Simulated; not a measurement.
**RPA@PBE0/def2-SVP run of C2H7NSi (SMILES NC1C[SiH2]1)**

Aim: the vertical ionisation energy of C2H7NSi at RPA@PBE0/def2-SVP, from 2 runs. 

The results are computed with an electronic-structure code.

61 further runs of the same task are left out: 61 set aside as unsound or not needed.

## 1. The system as given

C2H7NSi: 11 atoms, total charge 0, spin state singlet. SMILES: `NC1C[SiH2]1`. The shape is that of a PBE0-D4/def2-TZVP optimisation. This is one conformer, not always the lowest.

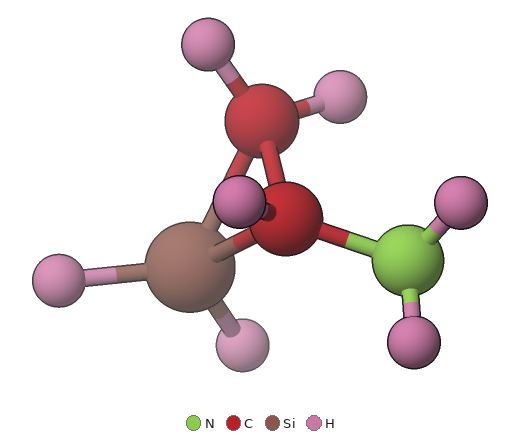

The structure, seen from a chosen angle (nitrogen green, carbon red, silicon brown, hydrogen pink).

## 2. The energy at RPA@PBE0/def2-SVP

Contents of job.yaml:

```yaml
crystal:
  periodic: [false, false, false]
  atoms:
    - {symbol: N, position_ang: [-1.337200, 0.826100, -0.314200]}
    - {symbol: C, position_ang: [0.048100, 0.587400, -0.015100]}
    - {symbol: C, position_ang: [0.296100, -0.519700, 1.025200]}
    - {symbol: Si, position_ang: [0.845000, -0.955900, -0.685100]}
    - {symbol: H, position_ang: [-1.450400, 1.288300, -1.206000]}
    - {symbol: H, position_ang: [-1.774000, 1.401500, 0.397500]}
    - {symbol: H, position_ang: [0.701400, 1.454200, 0.118600]}
    - {symbol: H, position_ang: [1.025100, -0.311700, 1.801300]}
    - {symbol: H, position_ang: [-0.607900, -0.997000, 1.390600]}
    - {symbol: H, position_ang: [2.288700, -0.939900, -1.005500]}
    - {symbol: H, position_ang: [0.030300, -1.890100, -1.486800]}
basis:
  gaussian:
    orbitals: def2-SVP
hamiltonian:
  xc: pbe0
correlation:
  method: rpa
  frozen_orbitals: {C: 1, H: 0, "N": 1, Si: 5}
accuracy: high
```

The run is started by

```sh
$ dft run job.yaml --threads 1 --pin off --max-ram 3480MiB --events-out events.jsonl --progress --plain --runs-dir runs
```

Log:

```text
Warning: RAYON_NUM_THREADS=1 ignored (pool sized by the plan → 1); use --threads N
Functional definition: PBE0
  name "PBE0"
  parameter a = 0.25
  parameter kappa = 0.804
  parameter beta = 0.06672455060314922
  exchange = (1 - a)*pbe_x(kappa = kappa, mu = beta*pi^2/3) + a*exact_x
  correlation = pbe_c(beta = beta)
2284 factors; integrals over basis functions are off by at most 3.9e-9 eV
mean field evaluation 1: about -11533.2079 eV, gradient 5.8e1 eV
mean field evaluation 2: about -11533.4850 eV, gradient 5.7e1 eV
mean field evaluation 4: about -11541.3461 eV, gradient 6.0e0 eV
mean field evaluation 8: about -11541.4674 eV, gradient 7.1e-1 eV
mean field evaluation 16: about -11541.4687 eV, gradient 8.3e-5 eV
mean field -11541.46870700 eV, -424.1411518938 hartree, gradient 5.3e-8 eV, S^2 0.000000; 0 other end points of the search recorded, 0 dependent functions left out
8 core orbitals not correlated: weight in the atoms' cores, before any rotation towards them, 1.000 or more for the frozen orbitals, at most 0.000 for the correlated occupied ones
reference -11508.31792220 eV, -422.9228830228 hartree; 12, 12 occupied and 75, 75 virtual orbitals, 2284 factors
Total energy: -11531.07347916 eV, -423.7591343169 hartree
```

Wall time 14 s (1 thread of Arm Neoverse V2, shared host); peak memory 0.38 GiB.

## 3. The doublet cation

Contents of run.yaml:

```yaml
crystal:
  periodic: [false, false, false]
  atoms:
    - {symbol: N, position_ang: [-1.337200, 0.826100, -0.314200]}
    - {symbol: C, position_ang: [0.048100, 0.587400, -0.015100]}
    - {symbol: C, position_ang: [0.296100, -0.519700, 1.025200]}
    - {symbol: Si, position_ang: [0.845000, -0.955900, -0.685100]}
    - {symbol: H, position_ang: [-1.450400, 1.288300, -1.206000]}
    - {symbol: H, position_ang: [-1.774000, 1.401500, 0.397500]}
    - {symbol: H, position_ang: [0.701400, 1.454200, 0.118600]}
    - {symbol: H, position_ang: [1.025100, -0.311700, 1.801300]}
    - {symbol: H, position_ang: [-0.607900, -0.997000, 1.390600]}
    - {symbol: H, position_ang: [2.288700, -0.939900, -1.005500]}
    - {symbol: H, position_ang: [0.030300, -1.890100, -1.486800]}
basis:
  gaussian:
    orbitals: def2-SVP
total_charge: 1
magnetization:
  spin_polarized: true
  initial_magnetization: 1
hamiltonian:
  xc: {name: PBE0}
correlation:
  method: rpa
  frozen_orbitals: {C: 1, H: 0, "N": 1, Si: 5}
accuracy: high
```

The run is started by

```sh
$ dft run run.yaml --threads 1 --pin off --max-ram 3480MiB --events-out events.jsonl --progress --plain --runs-dir runs
```

Log:

```text
Warning: RAYON_NUM_THREADS=1 ignored (pool sized by the plan → 1); use --threads N
[... 7 set-up lines as earlier in the session ...]
2286 factors; integrals over basis functions are off by at most 3.6e-9 eV
mean field evaluation 1: about -11509.5087 eV, gradient 6.2e1 eV
mean field evaluation 2: about -11509.8055 eV, gradient 6.1e1 eV
mean field evaluation 4: about -11530.2147 eV, gradient 2.0e1 eV
mean field evaluation 8: about -11533.1079 eV, gradient 9.7e-1 eV
mean field evaluation 16: about -11533.1368 eV, gradient 1.1e-2 eV
mean field evaluation 32: about -11533.1368 eV, gradient 2.5e-7 eV
mean field evaluation 64: about -11526.3324 eV, gradient 9.0e0 eV
mean field -11533.13683806 eV, -423.8349613577 hartree, gradient 8.9e-8 eV, S^2 0.753385; 2 other end points of the search recorded, 0 dependent functions left out
8 core orbitals not correlated: weight in the atoms' cores, before any rotation towards them, 1.000 or more for the frozen orbitals, at most 0.000 for the correlated occupied ones
reference -11500.20173194 eV, -422.6246185320 hartree; 12, 11 occupied and 75, 76 virtual orbitals, 2286 factors
Total energy: -11522.73583547 eV, -423.4527315626 hartree
```

Run time: 28 s. Hardware: 1 thread of Arm Neoverse V2, shared host; peak memory 0.61 GiB.

## 4. What came out

At RPA@PBE0/def2-SVP, 8 core orbitals frozen:

| quantity | value |
| --- | --- |
| singlet C2H7NSi: total energy | -423.75913 Eh |
| singlet C2H7NSi: RPA correlation energy (valence) | -836.3 mEh |
| doublet cation: total energy | -423.45273 Eh |
| doublet cation: RPA correlation energy (valence) | -828.1 mEh |
| doublet cation: ⟨S²⟩ of the reference determinant | 0.753 |
| vertical ionisation energy (to the doublet cation) | 8.338 eV |

The vertical ionisation energy comes to 8.34 eV (192 kcal/mol).
